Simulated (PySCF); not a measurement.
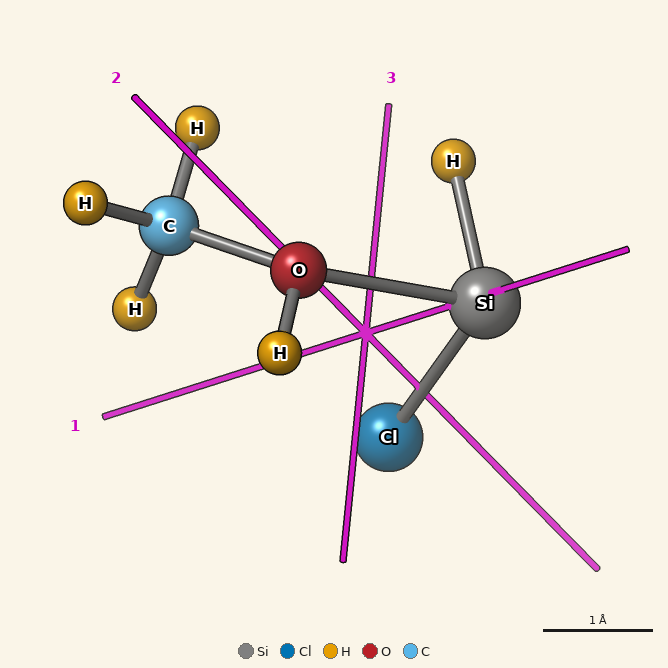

The three principal axes of inertia are drawn and numbered. Depth is shown by fading: the farther an atom, the more it takes the colour of the background. Computed geometry: PBE0-D4/def2-TZVP optimisation. No frequency run is at hand to confirm it as a minimum. Masses are those of the most abundant isotopes; constants are for the rigid equilibrium geometry.

Q: Which line is the a axis (least moment of inertia), which b and which c?

A: a is line 2, b is line 1, c is line 3; the moments are 79.7, 174, 235 u Å².

Q: What kind of rotor is it, and what are its rotational constants in cm⁻¹?

A: An asymmetric top (C1): A = 0.212, B = 0.0968, C = 0.0717 cm⁻¹. Ray's parameter κ is −0.64, nearer the prolate limit.

Time and hardware: the PBE0-D4/def2-TZVP run behind this (9 atoms in its input) took 78 s (wall time) on 4 threads of AMD EPYC 9R45. The host was shared with other jobs.
